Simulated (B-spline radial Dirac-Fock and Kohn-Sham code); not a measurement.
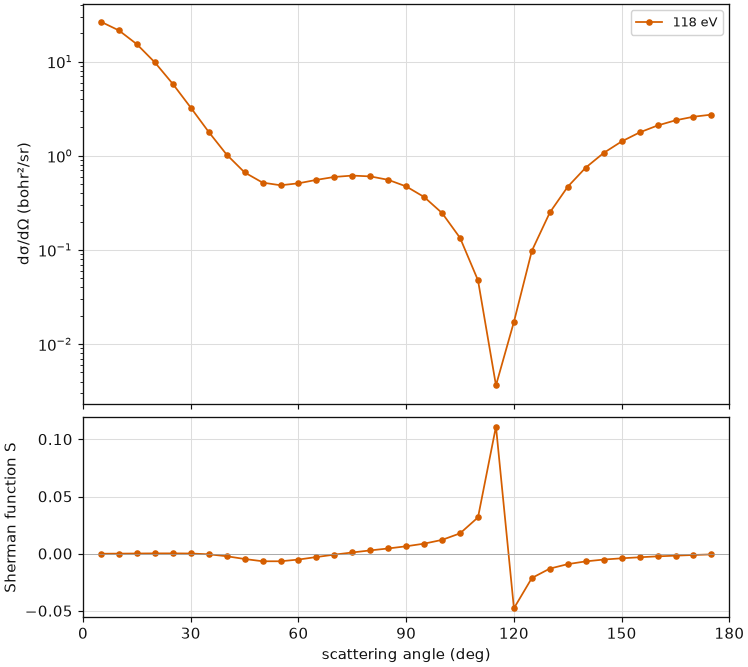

Differential cross section for elastic electron scattering and the Sherman function against angle at 118 eV, computed at the marked angles. The figure is for atomic Cl. Method: Dirac partial waves in the static Dirac–Fock field with Furness–McCarthy exchange, no polarisation or absorption (computed with a B-spline radial atomic code).

Where are the minima at 118 eV?

Near 55° (0.49 bohr²/sr) and 115° (0.0036 bohr²/sr), to the spacing of the grid. The model is rough under about 200 eV.

What does this calculation give for the integrated and first transport cross sections at 118 eV, and for the share scattered backwards?

16.6 and 8.29 bohr²; 21 % goes into the backward hemisphere.

How polarised can the scattered electrons become at 118 eV?

The Sherman function reaches 0.11 near 115° on this grid. Near a deep minimum it can peak far higher between the marked angles.
